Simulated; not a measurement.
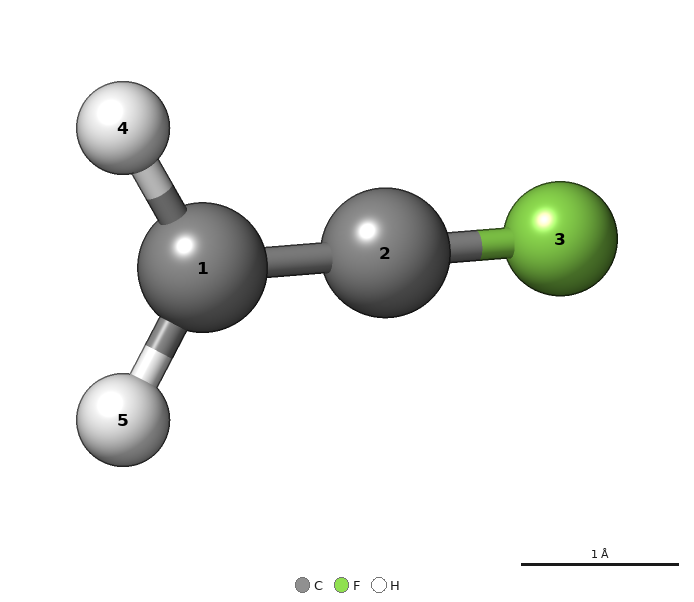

The view is orthographic, and the bar gives the scale. Charge +1, singlet. The computed structure is the end point of a PBE0-D4/def2-TZVP optimisation. No frequency run is at hand to confirm it as a minimum.

Write Cartesian coordinates in Å in the frame of the picture: x to the right, y up, z towards the viewer, origin at the mean of the atomic positions.

```xyz
5
C2H2F
C   -0.49  -0.04   0.19
C    0.68   0.05  -0.27
F    1.79   0.14  -0.72
H   -0.99   0.85   0.58
H   -0.99  -1.01   0.21
```

The PBE0-D4/def2-TZVP run behind this (5 atoms in its input) took 6.5 s on 2 threads of Arm Neoverse V1. The host was shared with other jobs. The program was a development build.
